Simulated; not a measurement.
# ZnBr2: how the settings move a single-point run

How sensitive is a single-point run of ZnBr2 to its settings? A reference run comes first, then five runs with altered input. The cell is built on a prototype (fluorite) and needn't be the phase found in nature.

Computed with an electronic-structure code (reference: DFT, PBEsol, plane waves, PAW, unless a step's input says otherwise).

3 further runs of the same task are left out: 3 that didn't finish.

### 1 The starting structure

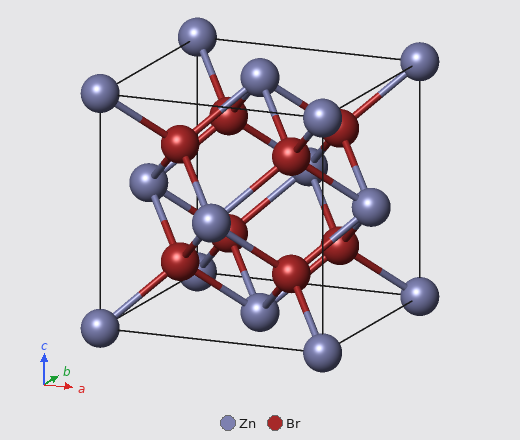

The starting structure, seen slightly off an axis (zinc blue, bromine red). Atoms on the faces are drawn again on the opposite ones. The cell drawn here is the conventional one.

As a file:

```cif
data_structure
_symmetry_space_group_name_H-M 'P 1'
_symmetry_Int_Tables_number 1
_cell_length_a 4.7319
_cell_length_b 4.7319
_cell_length_c 4.7319
_cell_angle_alpha 60.000
_cell_angle_beta 60.000
_cell_angle_gamma 60.000
_cell_volume 74.92
loop_
_atom_site_label
_atom_site_type_symbol
_atom_site_fract_x
_atom_site_fract_y
_atom_site_fract_z
_atom_site_occupancy
Zn1 Zn 0.00000 0.00000 0.00000 1
Br1 Br 0.25000 0.25000 0.25000 1
Br2 Br 0.75000 0.75000 0.75000 1
```

### 2 Reference

Input file input.yaml:

```yaml
crystal:
  lattice:
    - [0.0, 3.3459756228, 3.3459756228]
    - [3.3459756228, 0.0, 3.3459756228]
    - [3.3459756228, 3.3459756228, 0.0]
  atoms:
    - { symbol: Zn, position: [0.0, 0.0, 0.0] }
    - { symbol: Br, position: [0.25, 0.25, 0.25] }
    - { symbol: Br, position: [0.75, 0.75, 0.75] }
kpoints:
  mp_grid: { grid: [4, 4, 4] }
hamiltonian:
  xc: pbesol
scf:
  occupations: { method: fermi_dirac, width: 0.02 }
  n_extra_bands: 4
output:
  forces: true
  stress: true
  eigenvalues: true
```

Launch:

```
> dft run input.yaml --threads 4 --pin off --max-ram 3686MiB --backend cpu --events-out ev --progress --plain --runs-dir out
```

From the output:

```text
[...]
Basis set: ecut = 420 eV, 1459 PW (Γ), exchange–correlation on 64×64×64 points (8 copies of the dense FFT grid, shifted against one another)
[...]
k-points: 8 of 64
[...]
SCF iter   1: F=—  HF=-8754.747254 eV  |F-HF|=—  |Δ(HF+E_count)|=         —  Δρ=1.57e-3  dr2=1.89e-3  ethr=1.77e-3  ⟨swp⟩=6.8  Hψ=754  notcnv=0
preconditioner: auto → none  [insulator: Δε(μ)=0.890 eV  Ē_g=10.867 eV  σ=0.020 eV  W_gap=0.67  n_scr=14 (ndim 8)  ℏωp=21.9 eV  f_vac=0.056  D(μ)=1.04/eV (n_scr^D=0)  ε∞_Penn≈5.1]
SCF iter   2: F=—  HF=-8754.745715 eV  |F-HF|=—  |Δ(HF+E_count)|=   1.54e-3  Δρ=1.11e-3  dr2=5.96e-4  ethr=7.27e-6  ⟨swp⟩=2.8  Hψ=373  notcnv=0
[...]
SCF iter   6: F=—  HF=-8754.745720 eV  |F-HF|=—  |Δ(HF+E_count)|=   3.10e-6  Δρ=3.32e-5  dr2=1.49e-6  ethr=5.42e-8  ⟨swp⟩=2.1  Hψ=217  notcnv=0
SCF iter   7: F=-8754.745720 eV  HF=-8754.745720 eV  |F-HF|=5.05e-8  |Δ(HF+E_count)|=   2.83e-7  Δρ=8.42e-6  dr2=8.10e-8  ethr=3.85e-10  ⟨swp⟩=4.0  Hψ=640  notcnv=0
[...]
SCF converged after 7 iterations
Free energy (F): -8754.745720 eV
[...]
E sigma→0 (E₀):  -8754.745118 eV
[...]
Fermi energy:    4.797786 eV
[...]
  P = ⅓ Tr σ = -1.3877 GPa (-13.877 kbar)
[...]
```

Wall time 0.79 s (4 threads of Arm Neoverse N1, shared host); peak memory 0.32 GiB.

### 3 Changing settings: occupations.width 0.05

Edit input.yaml of step 2 so:

```diff
@@ -14,3 +14,3 @@
 scf:
-  occupations: { method: fermi_dirac, width: 0.02 }
+  occupations: { method: fermi_dirac, width: 0.05 }
   n_extra_bands: 4
```

Launch:

```
> dft run input.yaml --threads 4 --pin off --max-ram 3686MiB --backend cpu --events-out ev --progress --plain --runs-dir out
```

Output, cut to the lines that bear on the results:

```text
Warning: RAYON_NUM_THREADS=4 ignored (pool sized by the plan → 4); use --threads N
scf.n_extra_bands = 4 over 13 filled bands (N_el = 26.0): the run solves 17 bands
[...]
Pseudopotentials: kind: paw
Pseudopotential: Zn, paw, valence charge 12, recommended cutoff 420 eV (normal), Zn.paw
Pseudopotential: Br, paw, valence charge 7, recommended cutoff 420 eV (normal), Br.paw
Functional definition: PBEsol
[...]
Crystal: 3 atoms, lattice volume = 74.920 Å³
Basis set: ecut = 420 eV, 1459 PW (Γ), exchange–correlation on 64×64×64 points (8 copies of the dense FFT grid, shifted against one another)
Bands: 17, of which v1, the nominal top of the filled ones, is band 13 counted from 1 (12 counted from 0)
Symmetry: 48 space group operations
Space group: Fm-3m (ITA 225), of the structure as read, at distance tolerance 4.2e-5 Å
k-points: 8 of 64
[...]
SCF iter   1: F=—  HF=-8754.749533 eV  |F-HF|=—  |Δ(HF+E_count)|=         —  Δρ=1.57e-3  dr2=1.91e-3  ethr=1.77e-3  ⟨swp⟩=6.5  Hψ=735  notcnv=0
[...]
SCF iter   7: F=-8754.747801 eV  HF=-8754.747801 eV  |F-HF|=5.76e-8  |Δ(HF+E_count)|=   3.15e-7  Δρ=9.12e-6  dr2=8.95e-8  ethr=3.85e-10  ⟨swp⟩=4.1  Hψ=658  notcnv=0
[...]
SCF converged after 7 iterations
Free energy (F): -8754.747801 eV
[...]
E sigma→0 (E₀):  -8754.745737 eV
Entropy (-TS):   -0.004129 eV (-1.376 meV/atom)
Fermi energy:    4.831572 eV
[...]
--- Forces (eV/Å), atoms counted from 1 ---
  atom   1  Zn    -0.00000000    -0.00000000    -0.00000000
  atom   2  Br    -0.00000000     0.00000000    -0.00000000
  atom   3  Br     0.00000000    -0.00000000     0.00000000
[...]
--- Stress (GPa, compression-positive) ---
       -1.385510      -0.000000       0.000000
       -0.000000      -1.385510      -0.000000
        0.000000      -0.000000      -1.385510
  P = ⅓ Tr σ = -1.3855 GPa (-13.855 kbar)
--- Band table (eV; the first three rows and the last of 8) ---
  k-point 0: bands = ["-10.4083", "-8.6280", "-2.0021", "-2.0021", "-2.0021", "-1.8027", "-1.8027", "2.0166", "2.0166", "2.0166", "3.6174", "3.6174", "3.6174", "4.3327", "8.7954", "8.7954", "8.7954"]
[...]
```

Wall time 0.8 s (4 threads of Arm Neoverse N1, shared host); peak memory 0.32 GiB.

Changing the smearing leaves the energy as it was (-0.2 meV/atom).

### 4 Changed: mp_grid.grid [8, 8, 1]

Edit input.yaml of step 2 so:

```diff
@@ -10,3 +10,3 @@
 kpoints:
-  mp_grid: { grid: [4, 4, 4] }
+  mp_grid: { grid: [8, 8, 1] }
 hamiltonian:
```

Launch:

```
> dft run input.yaml --threads 4 --pin off --max-ram 3686MiB --backend cpu --events-out ev --progress --plain --runs-dir out
```

Output, cut to the lines that bear on the results:

```text
Warning: crystal.symmetry: narrowed to the stabiliser of the k-point mesh — unitary ops 48 → 8; excluded 40 operations that carry a point of the 8×8×1 mesh (shift [0, 0, 0]) off the mesh (the run samples exactly the mesh kpoints.mp_grid names, as under crystal.symmetry.detect: false, and [...]
Warning: RAYON_NUM_THREADS=4 ignored (pool sized by the plan → 4); use --threads N
scf.n_extra_bands = 4 over 13 filled bands (N_el = 26.0): the run solves 17 bands
[...]
[... 4 set-up lines as earlier in the session ...]
[...]
Crystal: 3 atoms, lattice volume = 74.920 Å³
Basis set: ecut = 420 eV, 1459 PW (Γ), exchange–correlation on 64×64×64 points (8 copies of the dense FFT grid, shifted against one another)
Bands: 17, of which v1, the nominal top of the filled ones, is band 13 counted from 1 (12 counted from 0)
Symmetry: 8 space group operations
k-points: 21 of 64
[...]
SCF iter   1: F=—  HF=-8754.379469 eV  |F-HF|=—  |Δ(HF+E_count)|=         —  Δρ=8.78e-3  dr2=4.19e-2  ethr=1.77e-3  ⟨swp⟩=6.7  Hψ=1983  notcnv=0
[...]
SCF iter   7: F=-8754.365021 eV  HF=-8754.365021 eV  |F-HF|=9.61e-9  |Δ(HF+E_count)|=   1.87e-7  Δρ=2.79e-6  dr2=5.88e-9  ethr=3.85e-10  ⟨swp⟩=3.9  Hψ=1625  notcnv=0
[...]
SCF converged after 7 iterations
Free energy (F): -8754.365021 eV
[...]
E sigma→0 (E₀):  -8754.364825 eV
Entropy (-TS):   -0.000392 eV (-0.131 meV/atom)
Fermi energy:    4.703046 eV
[...]
--- Forces (eV/Å), atoms counted from 1 ---
  atom   1  Zn    -0.00000000    -0.00000000     0.00000000
  atom   2  Br    -0.00000000     0.00000000     0.16987199
  atom   3  Br     0.00000000     0.00000000    -0.16987199
[...]
--- Stress (GPa, compression-positive) ---
       -0.929203      10.002180       0.000000
       10.002180      -0.929203       0.000000
        0.000000      -0.000000      -0.529775
  P = ⅓ Tr σ = -0.7961 GPa (-7.961 kbar)
--- Band table (eV; the first three rows and the last of 21) ---
  k-point 0: bands = ["-10.4071", "-8.6283", "-1.9584", "-1.9365", "-1.9301", "-1.7482", "-1.7286", "1.9886", "1.9912", "2.0899", "3.5688", "3.5954", "3.6987", "4.3583", "8.7823", "8.8147", "8.8501"]
[...]
```

Run time: 1.3 s. Hardware: 4 threads of Arm Neoverse N1, shared host; peak memory 0.34 GiB.

Changing the k-point mesh moves the energy by +126.9 meV/atom, and the pressure goes from -1.4 to -0.8 GPa and the largest force goes from 0.00 to 0.17 eV/Å. Sampling errors of the energy have no fixed sign.

### 5 Variant: occupations.width 0.001

Edit input.yaml of step 2 so:

```diff
@@ -14,3 +14,3 @@
 scf:
-  occupations: { method: fermi_dirac, width: 0.02 }
+  occupations: { method: fermi_dirac, width: 0.001 }
   n_extra_bands: 4
```

Launch:

```
> dft run input.yaml --threads 4 --pin off --max-ram 3686MiB --backend cpu --events-out ev --progress --plain --runs-dir out
```

Output, cut to the lines that bear on the results:

```text
Warning: RAYON_NUM_THREADS=4 ignored (pool sized by the plan → 4); use --threads N
scf.n_extra_bands = 4 over 13 filled bands (N_el = 26.0): the run solves 17 bands
[...]
[... 4 set-up lines as earlier in the session ...]
[...]
Crystal: 3 atoms, lattice volume = 74.920 Å³
Basis set: ecut = 420 eV, 1459 PW (Γ), exchange–correlation on 64×64×64 points (8 copies of the dense FFT grid, shifted against one another)
Bands: 17, of which v1, the nominal top of the filled ones, is band 13 counted from 1 (12 counted from 0)
[... 2 set-up lines as earlier in the session ...]
k-points: 8 of 64
[...]
SCF iter   7: F=-8754.744585 eV  HF=-8754.744585 eV  |F-HF|=1.72e-8  |Δ(HF+E_count)|=   5.95e-7  Δρ=6.09e-6  dr2=1.13e-8  ethr=3.85e-10  ⟨swp⟩=4.0  Hψ=639  notcnv=0
[...]
SCF converged after 7 iterations
Free energy (F): -8754.744585 eV
[...]
E sigma→0 (E₀):  -8754.744555 eV
Entropy (-TS):   -0.000060 eV (-0.020 meV/atom)
Fermi energy:    4.784430 eV
[...]
--- Forces (eV/Å), atoms counted from 1 ---
  atom   1  Zn    -0.00000000     0.00000000    -0.00000000
  atom   2  Br     0.00000000    -0.00000000     0.00000000
  atom   3  Br     0.00000000     0.00000000     0.00000000
[...]
--- Stress (GPa, compression-positive) ---
       -1.387600      -0.000000       0.000000
       -0.000000      -1.387600      -0.000000
       -0.000000      -0.000000      -1.387600
  P = ⅓ Tr σ = -1.3876 GPa (-13.876 kbar)
--- Band table (eV; the first three rows and the last of 8) ---
  k-point 0: bands = ["-10.4086", "-8.6283", "-2.0015", "-2.0015", "-2.0015", "-1.8021", "-1.8021", "2.0165", "2.0165", "2.0165", "3.6172", "3.6172", "3.6172", "4.3329", "8.7954", "8.7954", "8.7954"]
[...]
```

It took 0.82 s on 4 threads of Arm Neoverse N1, shared host; peak memory 0.32 GiB.

Changing the smearing hardly moves the energy: +0.2 meV/atom.

### 6 Changing settings: ecutwfc 600

Edit input.yaml of step 2 so:

```diff
@@ -20 +20,3 @@
   eigenvalues: true
+basis:
+  ecutwfc: 600
```

Launch:

```
> dft run input.yaml --threads 4 --pin off --max-ram 3686MiB --backend cpu --events-out ev --progress --plain --runs-dir out
```

Output, cut to the lines that bear on the results:

```text
Warning: RAYON_NUM_THREADS=4 ignored (pool sized by the plan → 4); use --threads N
scf.n_extra_bands = 4 over 13 filled bands (N_el = 26.0): the run solves 17 bands
[...]
[... 4 set-up lines as earlier in the session ...]
[...]
Crystal: 3 atoms, lattice volume = 74.920 Å³
Basis set: ecut = 600 eV, 2445 PW (Γ), exchange–correlation on 80×80×80 points (8 copies of the dense FFT grid, shifted against one another)
Bands: 17, of which v1, the nominal top of the filled ones, is band 13 counted from 1 (12 counted from 0)
[... 2 set-up lines as earlier in the session ...]
k-points: 8 of 64
[...]
SCF iter   6: F=-8754.750259 eV  HF=-8754.750259 eV  |F-HF|=1.02e-8  |Δ(HF+E_count)|=   6.61e-7  Δρ=4.35e-6  dr2=1.04e-8  ethr=3.85e-10  ⟨swp⟩=6.2  Hψ=723  notcnv=0
[...]
SCF converged after 6 iterations
Free energy (F): -8754.750259 eV
[...]
E sigma→0 (E₀):  -8754.749657 eV
Entropy (-TS):   -0.001204 eV (-0.401 meV/atom)
Fermi energy:    4.796990 eV
[...]
--- Forces (eV/Å), atoms counted from 1 ---
  atom   1  Zn    -0.00000000     0.00000000     0.00000000
  atom   2  Br     0.00000000     0.00000000    -0.00000000
  atom   3  Br    -0.00000000     0.00000000    -0.00000000
[...]
--- Stress (GPa, compression-positive) ---
       -1.391810      -0.000000      -0.000000
       -0.000000      -1.391810       0.000000
       -0.000000      -0.000000      -1.391810
  P = ⅓ Tr σ = -1.3918 GPa (-13.918 kbar)
--- Band table (eV; the first three rows and the last of 8) ---
  k-point 0: bands = ["-10.4096", "-8.6294", "-2.0051", "-2.0051", "-2.0051", "-1.8060", "-1.8060", "2.0155", "2.0155", "2.0155", "3.6166", "3.6166", "3.6166", "4.3334", "8.7951", "8.7951", "8.7951"]
[...]
```

Wall time 0.96 s (4 threads of Arm Neoverse N1, shared host); peak memory 0.36 GiB.

Changing the cutoff moves the energy by -1.5 meV/atom. More plane waves (600 against 420 eV) lower the energy, so the reference carries about that much basis error.

### 7 Variant: ecutwfc 250

Edit input.yaml of step 2 so:

```diff
@@ -20 +20,3 @@
   eigenvalues: true
+basis:
+  ecutwfc: 250
```

Launch:

```
> dft run input.yaml --threads 4 --pin off --max-ram 3686MiB --backend cpu --events-out ev --progress --plain --runs-dir out
```

Output, cut to the lines that bear on the results:

```text
Warning: basis.ecutwfc = 250 eV is below the records' recommended 420 eV, and the density's cutoff is lower with it unless basis.ecutrho_ratio is high enough to keep the records' density cutoff: compare with a run at a higher cutoff
Warning: RAYON_NUM_THREADS=4 ignored (pool sized by the plan → 4); use --threads N
scf.n_extra_bands = 4 over 13 filled bands (N_el = 26.0): the run solves 17 bands
[...]
[... 4 set-up lines as earlier in the session ...]
[...]
Crystal: 3 atoms, lattice volume = 74.920 Å³
Basis set: ecut = 250 eV, 645 PW (Γ), exchange–correlation on 50×50×50 points (8 copies of the dense FFT grid, shifted against one another)
Bands: 17, of which v1, the nominal top of the filled ones, is band 13 counted from 1 (12 counted from 0)
[... 1 set-up line as earlier in the session ...]
[...]
k-points: 8 of 64
[...]
SCF iter   1: F=—  HF=-8753.523697 eV  |F-HF|=—  |Δ(HF+E_count)|=         —  Δρ=9.05e-3  dr2=2.48e-2  ethr=1.77e-3  ⟨swp⟩=7.1  Hψ=725  notcnv=0
[...]
SCF iter   7: F=-8753.381691 eV  HF=-8753.381691 eV  |F-HF|=1.75e-8  |Δ(HF+E_count)|=   1.27e-7  Δρ=6.12e-6  dr2=1.47e-8  ethr=3.85e-10  ⟨swp⟩=6.2  Hψ=665  notcnv=0
[...]
SCF converged after 7 iterations
Free energy (F): -8753.381691 eV
[...]
E sigma→0 (E₀):  -8753.381091 eV
Entropy (-TS):   -0.001200 eV (-0.400 meV/atom)
Fermi energy:    4.780554 eV
[...]
--- Forces (eV/Å), atoms counted from 1 ---
  atom   1  Zn    -0.00000000     0.00000000    -0.00000000
  atom   2  Br    -0.00000000     0.00000000    -0.00000000
  atom   3  Br     0.00000000     0.00000000    -0.00000000
[...]
--- Stress (GPa, compression-positive) ---
       -0.862466       0.000000       0.000000
       -0.000000      -0.862466      -0.000000
       -0.000000      -0.000000      -0.862466
  P = ⅓ Tr σ = -0.8625 GPa (-8.625 kbar)
--- Band table (eV; the first three rows and the last of 8) ---
  k-point 0: bands = ["-10.3577", "-8.5041", "-2.7146", "-2.7146", "-2.7146", "-2.5981", "-2.5981", "1.9519", "1.9519", "1.9519", "3.6064", "3.6064", "3.6064", "4.3962", "8.8149", "8.8149", "8.8149"]
[...]
```

It took 0.6 s on 4 threads of Arm Neoverse N1, shared host; peak memory 0.28 GiB.

Changing the cutoff moves the energy by +454.7 meV/atom, and the pressure goes from -1.4 to -0.9 GPa. The lower cutoff gives the higher energy: the smaller basis describes the state less well. The log warns that the cutoff is under what these potentials recommend, so the shift is basis error.

### 8 All runs together

| run | ending | energy change | pressure (GPa) | gap (eV) | force (eV/Å) | cycles | time |
| --- | --- | --- | --- | --- | --- | --- | --- |
| reference | converged | 0 | -1.4 | 0.00 | 0.00 | 7 | 0.79 s |
| 1: occupations.width 0.05 | converged | -0.2 meV/atom (σ→0) | -1.4 | 0.00 | 0.00 | 7 | 0.8 s |
| 2: mp_grid.grid [8, 8, 1] | converged | +126.9 meV/atom | -0.8 | 0.00 | 0.17 | 7 | 1.3 s |
| 3: occupations.width 0.001 | converged | +0.2 meV/atom (σ→0) | -1.4 | 0.00 | 0.00 | 7 | 0.82 s |
| 4: ecutwfc 600 | converged | -1.5 meV/atom | -1.4 | 0.00 | 0.00 | 6 | 0.96 s |
| 5: ecutwfc 250 | converged | +454.7 meV/atom | -0.9 | 0.00 | 0.00 | 7 | 0.6 s |

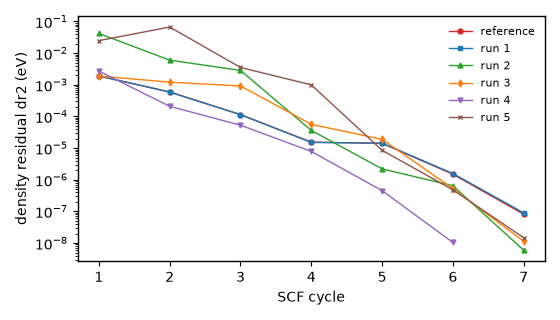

Residual by cycle in the longest SCF loop of each run; runs are numbered as in the table.

Run 5 ran under the cutoff that the potentials recommend, as the log warns, so basis error is mixed into its values, and swamps them where the cutoff is far short.
